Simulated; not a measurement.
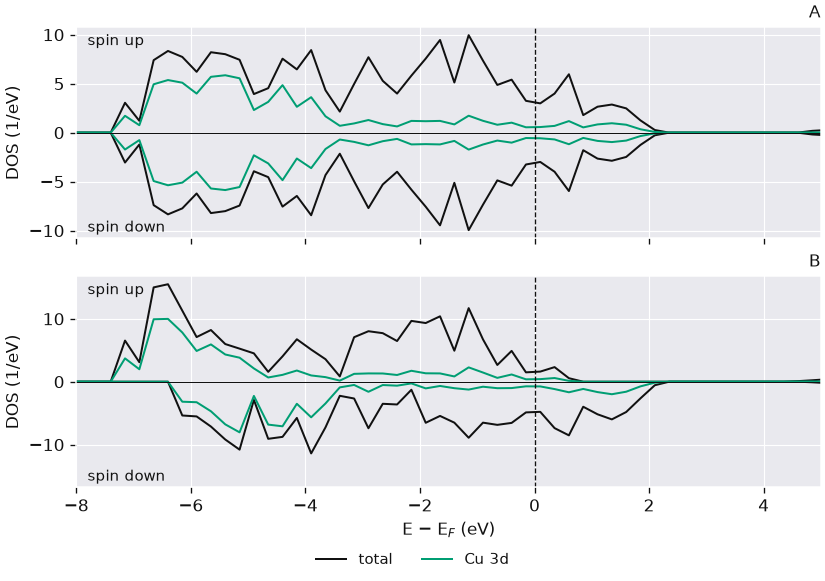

Spin-resolved densities of states of Rb2Cu2O5, space group C2/m (No. 12), 18 atoms in the cell, a structure borrowed from another compound, in two magnetic states on the same cell (spin down negative; each from its own Fermi level). Level of theory: DFT with PBE, PAW plane waves, Ueff = 5.9 eV on Cu d; Ueff = 2 eV on O p, spin-polarised, 5×4×2 k mesh, 420 eV cutoff.

Which panel is which state: ferromagnetic and antiferromagnetic?

A is antiferromagnetic (net moment 0.0 μB, local moments 9.7 μB in all, metal); B is ferromagnetic (net moment 9.7 μB, local moments 9.9 μB in all, metal). Unequal spin channels mark a net moment; equal ones mean that moments cancel or are absent.

Which of these states is lowest in energy?

The two lowest lie within 1 meV an atom, the ferromagnetic one lower, which is too close to call at this level.

The structure was built from a prototype or by substitution, so it need not be a known phase. The atoms aren't at rest in this cell (largest force 3.8 eV/Å), so the relaxed material can differ.

Time and hardware: of two timed runs behind this (inputs of 18 atoms), the shorter needed 52 s of wall time and the longer 57 s, on 4 threads (processor not recorded). The program was a development build.
